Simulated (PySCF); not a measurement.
# H···C2H2···H2NO: magnetic exchange

Wanted: magnetic exchange for H···C2H2···H2NO.

Computed with PySCF 2.14.0 and routines of our own; the level stands in each step. Atoms count from 0.

### 1 The system as given

9 atoms, charge 0, high-spin multiplicity 3; geometry from: GFN2-xTB fragments, placed rigidly.

The system (radical pair across a spacer): H···C2H2···H2NO. The radical centres are 6.52 Å apart, face to face; the spin sites are atom 0 (1 unpaired) and atoms 1, 2, 3, 4 (1 unpaired).

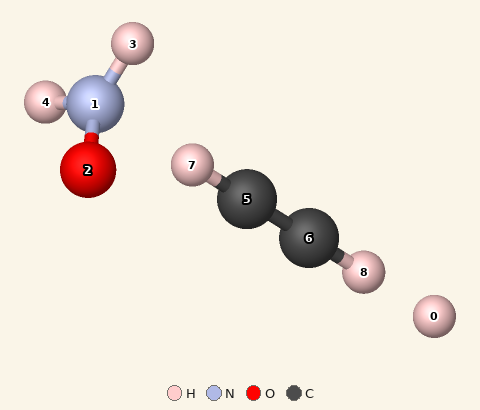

The starting geometry (hydrogen pink, nitrogen light blue, oxygen red, carbon dark grey).

### 2 Magnetic exchange: CASSCF and SC-NEVPT2/def2-SVP (2,2)

Job settings and geometry (Å):

```
{"job": {"kind": "cas", "basis": "def2-SVP", "active": "magnetic", "zfs": true}, "charge": 0, "high_spin_multiplicity": 3, "spin_sites": [[[0], 1], [[1, 2, 3, 4], 1]]}
H      0.030800     0.000000    -4.274500
N      0.030800     0.000000     2.244500
O     -1.241000     0.000300     2.363800
H      0.527900    -0.878100     2.371000
H      0.528500     0.877800     2.371000
C      0.030800     0.000100    -0.672100
C      0.030800     0.000100    -1.865900
H      0.030800    -0.000100     0.377600
H      0.030800    -0.000100    -2.915600
```

Method: CASSCF and SC-NEVPT2/def2-SVP spin states, gas phase.

Run with:

```bash
$ OMP_NUM_THREADS=1 python exch_run.py task.json out
```

The driver reads the jobs from task.json and runs them one after another.

Standard output:

```text
start orbitals: natural orbitals of the high-spin HF determinant (converged)
active space: 2 electrons in 2 orbitals, 15 closed; orbitals optimised for multiplicities 3 1
macro   0  E = -207.5196300781  dE =  0.000e+00  |g| = 2.724e-02
macro   1  E = -207.5198259727  dE = -1.959e-04  |g| = 1.357e-02
macro   2  E = -207.5198810021  dE = -5.503e-05  |g| = 6.723e-03
macro   3  E = -207.5198947229  dE = -1.372e-05  |g| = 5.554e-03
macro   4  E = -207.5199038053  dE = -9.082e-06  |g| = 2.586e-03
macro   5  E = -207.5199054622  dE = -1.657e-06  |g| = 9.797e-04
macro   6  E = -207.5199056199  dE = -1.576e-07  |g| = 3.592e-04
macro   7  E = -207.5199056369  dE = -1.697e-08  |g| = 1.136e-04
CASSCF converged, mean energy = -207.5199056369
2S+1 = 3  root 0  E(CAS) = -207.51990223  E(NEVPT2) = -208.12018365  occupations 1.000 1.000
2S+1 = 1  root 0  E(CAS) = -207.51990904  E(NEVPT2) = -208.12019886  occupations 1.011 0.989
2S+1 = 1  root 1  E(CAS) = -207.00067253  E(NEVPT2) = -207.88385863  occupations 2.000 0.000
2S+1 = 1  root 2  E(CAS) = -206.92618112  E(NEVPT2) = -207.74945237  occupations 2.000 0.000
D(spin-spin) = -0.0098 cm-1, E/D = 0.009
D(spin-orbit) = 0.0000 cm-1, D(total) = -0.0098 cm-1, E/D = 0.009
```

Run time: 1.9 s. Hardware: 1 thread of AMD EPYC 9R14, shared host.

From this job:

```csv
quantity,value
J (CASSCF),-1 cm⁻¹
J (NEVPT2),-2 cm⁻¹
low less high spin (NEVPT2),0.0 kcal/mol
diradical index y0,0.99
zero-field D,-0.010 cm⁻¹
```

Mulliken spin populations of the high-spin state:

```csv
atom,value (e)
H0,0.97
N1,0.20
O2,0.79
H3,0.00
H4,0.00
C5,0.00
C6,0.02
H7,0.00
H8,0.00
```

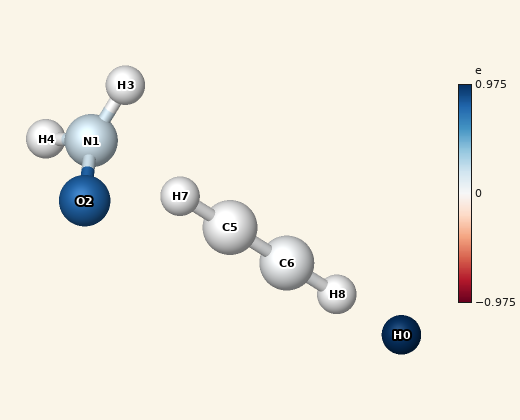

Mulliken spin populations of the high-spin state, as colours on the atoms.

### 3 Magnetic exchange: HF/def2-SVP

Settings changed since step 2:

```diff
@@ -1,2 +1,2 @@
-{"job": {"kind": "cas", "basis": "def2-SVP", "active": "magnetic", "zfs": true}, "charge": 0, "high_spin_multiplicity": 3, "spin_sites": [[[0], 1], [[1, 2, 3, 4], 1]]}
+{"job": {"kind": "bs", "xc": "HF", "basis": "def2-SVP", "rks": true}, "charge": 0, "high_spin_multiplicity": 3, "spin_sites": [[[0], 1], [[1, 2, 3, 4], 1]]}
 H      0.030800     0.000000    -4.274500
```

Method: HF/def2-SVP high-spin, broken-symmetry and restricted single points, gas phase.

Standard output:

```text
high-spin state, multiplicity 3
final grid: 71480 points
cycle   1  E = -207.3394222767  dE =  3.719e-01  |g| = 5.576e-01  |ddm| = 2.145e+00
cycle   2  E = -207.4469796062  dE = -1.076e-01  |g| = 4.310e-01  |ddm| = 8.279e-01
cycle   3  E = -207.5137016477  dE = -6.672e-02  |g| = 6.605e-02  |ddm| = 3.039e-01
cycle   4  E = -207.5208539987  dE = -7.152e-03  |g| = 3.773e-02  |ddm| = 1.467e-01
cycle   5  E = -207.5236828061  dE = -2.829e-03  |g| = 2.750e-02  |ddm| = 6.842e-02
cycle   6  E = -207.5257909247  dE = -2.108e-03  |g| = 1.916e-02  |ddm| = 6.723e-02
cycle   7  E = -207.5270907361  dE = -1.300e-03  |g| = 8.777e-03  |ddm| = 7.361e-02
cycle   8  E = -207.5273299414  dE = -2.392e-04  |g| = 4.299e-03  |ddm| = 3.315e-02
cycle   9  E = -207.5273734954  dE = -4.355e-05  |g| = 2.421e-03  |ddm| = 1.249e-02
cycle  10  E = -207.5273919919  dE = -1.850e-05  |g| = 1.559e-03  |ddm| = 9.174e-03
cycle  11  E = -207.5274001515  dE = -8.160e-06  |g| = 1.312e-03  |ddm| = 4.147e-03
cycle  12  E = -207.5274095639  dE = -9.412e-06  |g| = 1.157e-03  |ddm| = 5.077e-03
cycle  13  E = -207.5274219818  dE = -1.242e-05  |g| = 9.732e-04  |ddm| = 7.515e-03
cycle  14  E = -207.5274415525  dE = -1.957e-05  |g| = 5.742e-04  |ddm| = 1.727e-02
cycle  15  E = -207.5274476145  dE = -6.062e-06  |g| = 2.581e-04  |ddm| = 1.260e-02
cycle  16  E = -207.5274480481  dE = -4.336e-07  |g| = 1.306e-04  |ddm| = 2.893e-03
cycle  17  E = -207.5274481050  dE = -5.687e-08  |g| = 6.731e-05  |ddm| = 7.642e-04
cycle  18  E = -207.5274481197  dE = -1.477e-08  |g| = 3.124e-05  |ddm| = 3.920e-04
cycle  19  E = -207.5274481224  dE = -2.694e-09  |g| = 1.353e-05  |ddm| = 1.682e-04
converged SCF energy = -207.5274481224

broken-symmetry state, M_S = 0, start: spins of the second site flipped
final grid: 71480 points
cycle   1  E = -207.5262671462  dE = -6.646e-03  |g| = 3.368e-02  |ddm| = 8.994e-02
cycle   2  E = -207.5270449594  dE = -7.778e-04  |g| = 1.407e-02  |ddm| = 3.442e-02
cycle   3  E = -207.5272663655  dE = -2.214e-04  |g| = 4.847e-03  |ddm| = 2.606e-02
cycle   4  E = -207.5273067173  dE = -4.035e-05  |g| = 2.989e-03  |ddm| = 1.012e-02
cycle   5  E = -207.5273269690  dE = -2.025e-05  |g| = 2.127e-03  |ddm| = 6.276e-03
cycle   6  E = -207.5273450143  dE = -1.805e-05  |g| = 1.923e-03  |ddm| = 5.783e-03
cycle   7  E = -207.5273669503  dE = -2.194e-05  |g| = 1.696e-03  |ddm| = 7.731e-03
cycle   8  E = -207.5274162256  dE = -4.928e-05  |g| = 1.183e-03  |ddm| = 2.213e-02
cycle   9  E = -207.5274431417  dE = -2.692e-05  |g| = 7.451e-04  |ddm| = 2.057e-02
cycle  10  E = -207.5274500686  dE = -6.927e-06  |g| = 4.296e-04  |ddm| = 1.133e-02
cycle  11  E = -207.5274515458  dE = -1.477e-06  |g| = 1.938e-04  |ddm| = 5.712e-03
cycle  12  E = -207.5274517243  dE = -1.785e-07  |g| = 9.534e-05  |ddm| = 1.500e-03
cycle  13  E = -207.5274517593  dE = -3.501e-08  |g| = 4.390e-05  |ddm| = 5.398e-04
cycle  14  E = -207.5274517646  dE = -5.285e-09  |g| = 1.803e-05  |ddm| = 1.964e-04
converged SCF energy = -207.5274517646

<S^2> high spin = 2.0270, broken symmetry = 1.0270
E(HS) - E(BS) = 0.80 cm-1
J_noodleman = -0.80 cm-1
J_unprojected = -0.40 cm-1
J_yamaguchi = -0.80 cm-1

restricted closed-shell singlet
final grid: 71480 points
cycle   1  E = -206.5275154696  dE =  4.982e-01  |g| = 1.438e+00  |ddm| = 2.406e+00
cycle   2  E = -201.5900972713  dE =  4.937e+00  |g| = 2.873e+00  |ddm| = 7.209e+01
cycle   3  E = -206.8997676393  dE = -5.310e+00  |g| = 8.032e-01  |ddm| = 7.205e+01
cycle   4  E = -206.9012327940  dE = -1.465e-03  |g| = 9.967e-01  |ddm| = 2.495e+00
cycle   5  E = -207.0354946891  dE = -1.343e-01  |g| = 7.669e-01  |ddm| = 5.269e-01
cycle   6  E = -207.2190205436  dE = -1.835e-01  |g| = 2.856e-01  |ddm| = 1.017e+00
cycle   7  E = -207.1739701827  dE =  4.505e-02  |g| = 5.640e-01  |ddm| = 1.562e+00
cycle   8  E = -207.2014613471  dE = -2.749e-02  |g| = 5.023e-01  |ddm| = 1.332e-01
cycle   9  E = -207.1394369372  dE =  6.202e-02  |g| = 6.365e-01  |ddm| = 2.134e-01
cycle  10  E = -207.1375717139  dE =  1.865e-03  |g| = 6.411e-01  |ddm| = 3.484e-02
cycle  11  E = -207.1350810558  dE =  2.491e-03  |g| = 6.433e-01  |ddm| = 2.977e-02
cycle  12  E = -207.1854411871  dE = -5.036e-02  |g| = 5.362e-01  |ddm| = 1.633e-01
cycle  13  E = -207.1982455778  dE = -1.280e-02  |g| = 5.071e-01  |ddm| = 6.359e-02
cycle  14  E = -207.2271003838  dE = -2.885e-02  |g| = 4.192e-01  |ddm| = 1.448e-01
cycle  15  E = -207.2906967709  dE = -6.360e-02  |g| = 3.729e-02  |ddm| = 5.928e-01
cycle  16  E = -207.2911239379  dE = -4.272e-04  |g| = 2.778e-02  |ddm| = 1.129e-01
cycle  17  E = -207.2913572424  dE = -2.333e-04  |g| = 1.216e-02  |ddm| = 5.931e-02
cycle  18  E = -207.2914136403  dE = -5.640e-05  |g| = 7.071e-04  |ddm| = 1.679e-02
cycle  19  E = -207.2914138491  dE = -2.088e-07  |g| = 9.052e-04  |ddm| = 2.808e-03
cycle  20  E = -207.2914142630  dE = -4.139e-07  |g| = 1.662e-04  |ddm| = 1.805e-03
cycle  21  E = -207.2914142976  dE = -3.463e-08  |g| = 1.521e-04  |ddm| = 4.976e-04
cycle  22  E = -207.2914143190  dE = -2.139e-08  |g| = 4.452e-05  |ddm| = 4.778e-04
cycle  23  E = -207.2914143211  dE = -2.082e-09  |g| = 7.886e-06  |ddm| = 1.591e-04
converged SCF energy = -207.2914143211
```

Run time: 1.1 s. Hardware: 1 thread of AMD EPYC 9R14, shared host.

From this job:

```csv
quantity,value
J (Yamaguchi),-1 cm⁻¹
"low less high spin, projected",0.0 kcal/mol
closed shell less high spin (no spin gap: the broken-symmetry state lies far lower),148.1 kcal/mol
```

### 4 Magnetic exchange: wB97X/def2-SVP

Settings changed since step 3:

```diff
@@ -1,2 +1,2 @@
-{"job": {"kind": "bs", "xc": "HF", "basis": "def2-SVP", "rks": true}, "charge": 0, "high_spin_multiplicity": 3, "spin_sites": [[[0], 1], [[1, 2, 3, 4], 1]]}
+{"job": {"kind": "bs", "xc": "wB97X", "grid": 1, "basis": "def2-SVP", "rks": true}, "charge": 0, "high_spin_multiplicity": 3, "spin_sites": [[[0], 1], [[1, 2, 3, 4], 1]]}
 H      0.030800     0.000000    -4.274500
```

Method: wB97X/def2-SVP high-spin, broken-symmetry and restricted single points, gas phase.

Standard output:

```text
high-spin state, multiplicity 3
final grid: 33024 points
cycle   1  E = -208.6745354021  dE = -1.550e-02  |g| = 4.345e-02  |ddm| = 4.039e-01
cycle   2  E = -208.6763539278  dE = -1.819e-03  |g| = 2.287e-02  |ddm| = 9.177e-02
cycle   3  E = -208.6768714189  dE = -5.175e-04  |g| = 1.287e-02  |ddm| = 3.224e-02
cycle   4  E = -208.6771970629  dE = -3.256e-04  |g| = 5.798e-03  |ddm| = 3.275e-02
cycle   5  E = -208.6772665367  dE = -6.947e-05  |g| = 4.430e-03  |ddm| = 1.219e-02
cycle   6  E = -208.6773020823  dE = -3.555e-05  |g| = 1.655e-03  |ddm| = 1.202e-02
cycle   7  E = -208.6773096506  dE = -7.568e-06  |g| = 1.035e-03  |ddm| = 4.243e-03
cycle   8  E = -208.6773143666  dE = -4.716e-06  |g| = 5.993e-04  |ddm| = 4.155e-03
cycle   9  E = -208.6773154680  dE = -1.101e-06  |g| = 3.901e-04  |ddm| = 1.934e-03
cycle  10  E = -208.6773158450  dE = -3.771e-07  |g| = 1.037e-04  |ddm| = 1.451e-03
cycle  11  E = -208.6773158798  dE = -3.473e-08  |g| = 2.939e-05  |ddm| = 5.111e-04
cycle  12  E = -208.6773158814  dE = -1.606e-09  |g| = 1.041e-05  |ddm| = 1.079e-04
converged SCF energy = -208.6773158814

broken-symmetry state, M_S = 0, start: spins of the second site flipped
final grid: 33024 points
cycle   1  E = -208.6771245609  dE = -2.123e-03  |g| = 1.414e-02  |ddm| = 7.906e-02
cycle   2  E = -208.6772966189  dE = -1.721e-04  |g| = 4.860e-03  |ddm| = 2.102e-02
cycle   3  E = -208.6773273017  dE = -3.068e-05  |g| = 2.112e-03  |ddm| = 1.059e-02
cycle   4  E = -208.6773311255  dE = -3.824e-06  |g| = 1.259e-03  |ddm| = 2.422e-03
cycle   5  E = -208.6773345055  dE = -3.380e-06  |g| = 6.241e-04  |ddm| = 2.842e-03
cycle   6  E = -208.6773356714  dE = -1.166e-06  |g| = 4.219e-04  |ddm| = 1.487e-03
cycle   7  E = -208.6773366900  dE = -1.019e-06  |g| = 1.281e-04  |ddm| = 2.528e-03
cycle   8  E = -208.6773367460  dE = -5.598e-08  |g| = 9.850e-05  |ddm| = 5.643e-04
cycle   9  E = -208.6773367554  dE = -9.372e-09  |g| = 1.543e-05  |ddm| = 1.993e-04
converged SCF energy = -208.6773367554

<S^2> high spin = 2.0047, broken symmetry = 1.0047
E(HS) - E(BS) = 4.58 cm-1
J_noodleman = -4.58 cm-1
J_unprojected = -2.29 cm-1
J_yamaguchi = -4.58 cm-1

restricted closed-shell singlet
final grid: 33024 points
cycle   1  E = -207.5323715559  dE =  7.120e-01  |g| = 1.662e+00  |ddm| = 2.500e+00
cycle   2  E = -195.7532527849  dE =  1.178e+01  |g| = 3.833e+00  |ddm| = 5.451e+01
cycle   3  E = -208.0207429848  dE = -1.227e+01  |g| = 9.950e-01  |ddm| = 5.439e+01
cycle   4  E = -208.1238544399  dE = -1.031e-01  |g| = 9.958e-01  |ddm| = 2.408e+00
cycle   5  E = -208.3148447474  dE = -1.910e-01  |g| = 6.230e-01  |ddm| = 7.458e-01
cycle   6  E = -208.1979190752  dE =  1.169e-01  |g| = 7.648e-01  |ddm| = 2.095e+00
cycle   7  E = -208.4558386506  dE = -2.579e-01  |g| = 4.240e-01  |ddm| = 1.755e+00
cycle   8  E = -208.5057791906  dE = -4.994e-02  |g| = 2.725e-01  |ddm| = 2.787e-01
cycle   9  E = -208.5283253903  dE = -2.255e-02  |g| = 1.804e-01  |ddm| = 2.148e-01
cycle  10  E = -208.5220768524  dE =  6.249e-03  |g| = 2.273e-01  |ddm| = 7.611e-02
cycle  11  E = -208.5138017877  dE =  8.275e-03  |g| = 2.702e-01  |ddm| = 6.001e-02
cycle  12  E = -208.5390111479  dE = -2.521e-02  |g| = 7.463e-02  |ddm| = 2.466e-01
cycle  13  E = -208.5409572199  dE = -1.946e-03  |g| = 1.861e-02  |ddm| = 7.235e-02
cycle  14  E = -208.5410820870  dE = -1.249e-04  |g| = 5.420e-03  |ddm| = 1.875e-02
cycle  15  E = -208.5410965078  dE = -1.442e-05  |g| = 6.161e-04  |ddm| = 9.175e-03
cycle  16  E = -208.5410961823  dE =  3.255e-07  |g| = 1.718e-03  |ddm| = 3.456e-03
cycle  17  E = -208.5410973476  dE = -1.165e-06  |g| = 1.494e-04  |ddm| = 2.447e-03
cycle  18  E = -208.5410973652  dE = -1.756e-08  |g| = 1.028e-04  |ddm| = 4.588e-04
cycle  19  E = -208.5410973697  dE = -4.527e-09  |g| = 5.906e-05  |ddm| = 2.846e-04
converged SCF energy = -208.5410973697
```

It took 4.5 s on 1 thread of AMD EPYC 9R14, shared host; peak memory 0.31 GiB.

Key values:

```csv
quantity,value
J (Yamaguchi),-5 cm⁻¹
"low less high spin, projected",0.0 kcal/mol
closed shell less high spin (no spin gap: the broken-symmetry state lies far lower),85.5 kcal/mol
```

### 5 Magnetic exchange: wB97X/def2-SVP, other SCF options

Settings changed since step 4:

```diff
@@ -1,2 +1,2 @@
-{"job": {"kind": "bs", "xc": "wB97X", "grid": 1, "basis": "def2-SVP", "rks": true}, "charge": 0, "high_spin_multiplicity": 3, "spin_sites": [[[0], 1], [[1, 2, 3, 4], 1]]}
+{"job": {"kind": "bs", "xc": "wB97X", "grid": 1, "basis": "def2-SVP", "rks": true, "scf": {"level_shift": 0.1, "damp": 0.3, "max_cycle": 51}}, "charge": 0, "high_spin_multiplicity": 3, "spin_sites": [[[0], 1], [[1, 2, 3, 4], 1]]}
 H      0.030800     0.000000    -4.274500
```

Method: wB97X/def2-SVP high-spin, broken-symmetry and restricted single points, gas phase.

Standard output:

```text
high-spin state, multiplicity 3
damping 0.30 in the first 6 cycles
final grid: 33024 points
cycle   1  E = -208.4958852007  dE =  3.790e-01  |g| = 6.070e-01  |ddm| = 2.264e+00
cycle   2  E = -208.6321390070  dE = -1.363e-01  |g| = 3.349e-01  |ddm| = 6.648e-01
cycle   3  E = -208.6660624254  dE = -3.392e-02  |g| = 1.307e-01  |ddm| = 2.937e-01
cycle   4  E = -208.6737775859  dE = -7.715e-03  |g| = 6.735e-02  |ddm| = 1.407e-01
cycle   5  E = -208.6758115832  dE = -2.034e-03  |g| = 2.664e-02  |ddm| = 7.025e-02
cycle   6  E = -208.6766176336  dE = -8.061e-04  |g| = 2.797e-02  |ddm| = 5.503e-02
cycle   7  E = -208.6769054518  dE = -2.878e-04  |g| = 2.297e-02  |ddm| = 4.041e-02
cycle   8  E = -208.6771815697  dE = -2.761e-04  |g| = 6.872e-03  |ddm| = 1.698e-02
cycle   9  E = -208.6773072414  dE = -1.257e-04  |g| = 1.475e-03  |ddm| = 2.625e-02
cycle  10  E = -208.6773147629  dE = -7.522e-06  |g| = 5.534e-04  |ddm| = 5.631e-03
cycle  11  E = -208.6773156292  dE = -8.663e-07  |g| = 3.129e-04  |ddm| = 1.884e-03
cycle  12  E = -208.6773158000  dE = -1.708e-07  |g| = 1.417e-04  |ddm| = 7.572e-04
cycle  13  E = -208.6773158494  dE = -4.940e-08  |g| = 7.511e-05  |ddm| = 4.075e-04
cycle  14  E = -208.6773158679  dE = -1.855e-08  |g| = 4.448e-05  |ddm| = 2.346e-04
cycle  15  E = -208.6773158762  dE = -8.307e-09  |g| = 2.803e-05  |ddm| = 1.497e-04
level shift removed, Fock matrix diagonalised once more
converged SCF energy = -208.6773158762

broken-symmetry state, M_S = 0, start: spins of the second site flipped
damping 0.30 in the first 6 cycles
final grid: 33024 points
cycle   1  E = -208.6770631154  dE = -2.062e-03  |g| = 1.615e-02  |ddm| = 7.243e-02
cycle   2  E = -208.6772328551  dE = -1.697e-04  |g| = 8.972e-03  |ddm| = 1.579e-02
cycle   3  E = -208.6772907200  dE = -5.786e-05  |g| = 5.269e-03  |ddm| = 9.131e-03
cycle   4  E = -208.6773130588  dE = -2.234e-05  |g| = 3.275e-03  |ddm| = 5.579e-03
cycle   5  E = -208.6773228624  dE = -9.804e-06  |g| = 2.162e-03  |ddm| = 3.571e-03
cycle   6  E = -208.6773296598  dE = -6.797e-06  |g| = 1.244e-03  |ddm| = 3.614e-03
cycle   7  E = -208.6773325488  dE = -2.889e-06  |g| = 8.460e-04  |ddm| = 2.068e-03
cycle   8  E = -208.6773353436  dE = -2.795e-06  |g| = 4.399e-04  |ddm| = 2.877e-03
cycle   9  E = -208.6773364579  dE = -1.114e-06  |g| = 2.725e-04  |ddm| = 2.067e-03
cycle  10  E = -208.6773366893  dE = -2.314e-07  |g| = 1.037e-04  |ddm| = 8.903e-04
cycle  11  E = -208.6773367523  dE = -6.303e-08  |g| = 2.671e-05  |ddm| = 6.311e-04
cycle  12  E = -208.6773367555  dE = -3.123e-09  |g| = 1.022e-05  |ddm| = 1.311e-04
level shift removed, Fock matrix diagonalised once more
converged SCF energy = -208.6773367555

<S^2> high spin = 2.0047, broken symmetry = 1.0047
E(HS) - E(BS) = 4.58 cm-1
J_noodleman = -4.58 cm-1
J_unprojected = -2.29 cm-1
J_yamaguchi = -4.58 cm-1

restricted closed-shell singlet
damping 0.30 in the first 6 cycles
final grid: 33024 points
cycle   1  E = -207.5997076249  dE =  6.447e-01  |g| = 1.594e+00  |ddm| = 2.433e+00
cycle   2  E = -207.8618117344  dE = -2.621e-01  |g| = 1.471e+00  |ddm| = 2.722e+00
cycle   3  E = -207.7193119538  dE =  1.425e-01  |g| = 1.505e+00  |ddm| = 2.589e+00
cycle   4  E = -207.7859980847  dE = -6.669e-02  |g| = 1.534e+00  |ddm| = 2.622e+00
cycle   5  E = -207.6948073645  dE =  9.119e-02  |g| = 1.568e+00  |ddm| = 2.621e+00
cycle   6  E = -202.0757027835  dE =  5.619e+00  |g| = 3.203e+00  |ddm| = 5.612e+01
cycle   7  E = -182.2818782419  dE =  1.979e+01  |g| = 5.784e+00  |ddm| = 5.700e+01
cycle   8  E = -207.1273493701  dE = -2.485e+01  |g| = 2.136e+00  |ddm| = 1.003e+01
cycle   9  E = -208.0313879663  dE = -9.040e-01  |g| = 9.142e-01  |ddm| = 1.603e+00
cycle  10  E = -208.1440307236  dE = -1.126e-01  |g| = 7.236e-01  |ddm| = 7.159e-01
cycle  11  E = -208.3450001177  dE = -2.010e-01  |g| = 7.395e-01  |ddm| = 2.131e+00
cycle  12  E = -208.3231570395  dE =  2.184e-02  |g| = 7.302e-01  |ddm| = 4.184e-01
cycle  13  E = -208.3355789114  dE = -1.242e-02  |g| = 6.513e-01  |ddm| = 2.155e-01
cycle  14  E = -208.4304607347  dE = -9.488e-02  |g| = 4.319e-01  |ddm| = 4.061e-01
cycle  15  E = -208.4891985376  dE = -5.874e-02  |g| = 4.250e-01  |ddm| = 1.133e+00
cycle  16  E = -208.4661088067  dE =  2.309e-02  |g| = 4.652e-01  |ddm| = 2.627e-01
cycle  17  E = -208.4744092625  dE = -8.300e-03  |g| = 4.293e-01  |ddm| = 7.629e-02
cycle  18  E = -208.5066954414  dE = -3.229e-02  |g| = 3.025e-01  |ddm| = 1.471e-01
cycle  19  E = -208.5283757605  dE = -2.168e-02  |g| = 1.804e-01  |ddm| = 1.426e-01
cycle  20  E = -208.5383149501  dE = -9.939e-03  |g| = 8.087e-02  |ddm| = 1.190e-01
cycle  21  E = -208.5405825493  dE = -2.268e-03  |g| = 3.314e-02  |ddm| = 6.397e-02
cycle  22  E = -208.5410429924  dE = -4.604e-04  |g| = 9.394e-03  |ddm| = 3.452e-02
cycle  23  E = -208.5410735339  dE = -3.054e-05  |g| = 7.425e-03  |ddm| = 1.169e-02
cycle  24  E = -208.5410912262  dE = -1.769e-05  |g| = 3.705e-03  |ddm| = 5.423e-03
cycle  25  E = -208.5410958484  dE = -4.622e-06  |g| = 1.828e-03  |ddm| = 2.899e-03
cycle  26  E = -208.5410969594  dE = -1.111e-06  |g| = 9.605e-04  |ddm| = 1.458e-03
cycle  27  E = -208.5410972678  dE = -3.085e-07  |g| = 4.803e-04  |ddm| = 7.741e-04
cycle  28  E = -208.5410973461  dE = -7.829e-08  |g| = 2.364e-04  |ddm| = 3.919e-04
cycle  29  E = -208.5410973647  dE = -1.861e-08  |g| = 1.216e-04  |ddm| = 1.949e-04
cycle  30  E = -208.5410973695  dE = -4.752e-09  |g| = 6.227e-05  |ddm| = 9.198e-05
level shift removed, Fock matrix diagonalised once more
converged SCF energy = -208.5410973695
```

It took 5.9 s on 1 thread of AMD EPYC 9R14, shared host; peak memory 0.31 GiB.

In short:

```csv
quantity,value
J (Yamaguchi),-5 cm⁻¹
"low less high spin, projected",0.0 kcal/mol
closed shell less high spin (no spin gap: the broken-symmetry state lies far lower),85.5 kcal/mol
```

(Part 1 of 2 ends here.)
